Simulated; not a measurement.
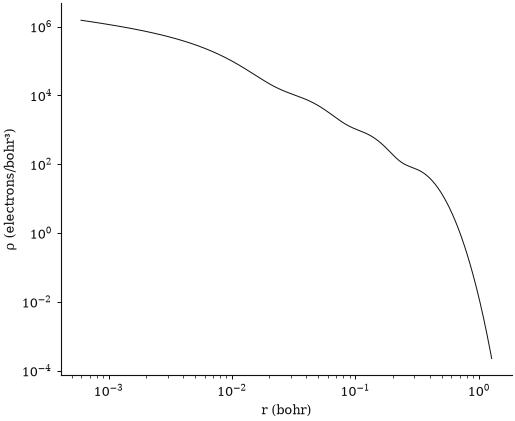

System: Po³⁰⁺ (Z = 84, 54 electrons), configuration [Kr] 4d10 4f8 (4f5/2: 6, 4f7/2: 2). The calculation used the in-house radial solver at this level: Dirac Kohn-Sham, LDA (Slater exchange, Perdew-Wang correlation), spin-unpolarised, spherical densities, point nucleus.

The plot shows the electron density ρ(r) on a logarithmic scale.

What does the plot show?

Answer. The density falls from 1.5×10⁶ electrons/bohr³ at the inner end (r = 0.00060 bohr) to 0.001 at r = 1.17 bohr, a common measure of the size of an atom or ion. The steps in the slope mark the shells; the radial density has its minima at 0.021, 0.085 and 0.25 bohr.

The run behind this took 0.12 s of wall time on one thread (processor not recorded).
